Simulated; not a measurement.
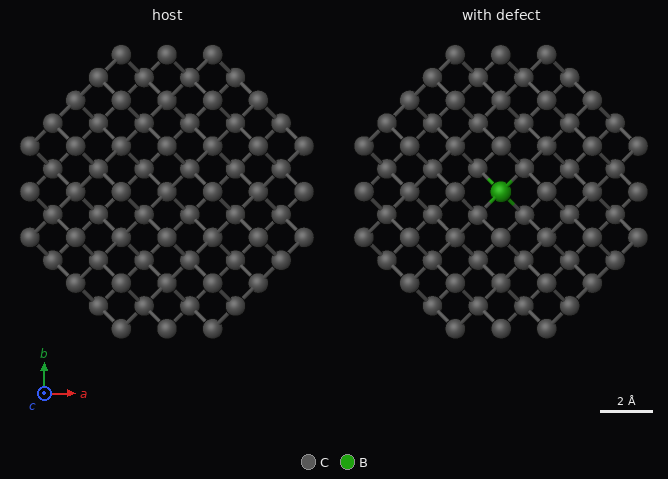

Left: perfect C. Right: the same region with one point defect, after relaxing the atoms in a supercell of 64 sites. Style: ball-and-stick. Shown: the atoms within 5.9 Å of one point, in a slice 4.2 Å thick across the line of sight, along the c axis.

Theory: DFT, PBEsol, PAW, plane waves. Settings: plane-wave cutoff 420 eV; k-point mesh 1 × 1 × 1; mesh shifted by (0.25, 0.25, 0.25); collinear spin. Fermi-Dirac smearing of 0.01 eV. The axes drawn are those of the host's conventional cell.

Q: What kind of defect was made?

A: A carbon atom is replaced by boron.

The charge state of the cell is 0.

Q: What does the relaxation do around it?

A: In the host the C atom has 4 C at 1.54 Å; the B atom ends with 4 C at 1.56 to 1.61 Å. Of the host's atoms, a carbon atom moves furthest from its site, by 0.06 Å. The cell's net moment is 1.00 μB.

Limits of the set-up: the periodic images lie only 7.1 Å apart, so the values are limited by the cell's size.

Cost: the PBEsol relaxation behind this (64 atoms in its input) took 8.9 s of wall time on one NVIDIA GB300 GPU, with 8 threads of Arm Neoverse V2. The machine was shared, so the time is rough. The program was a development build.
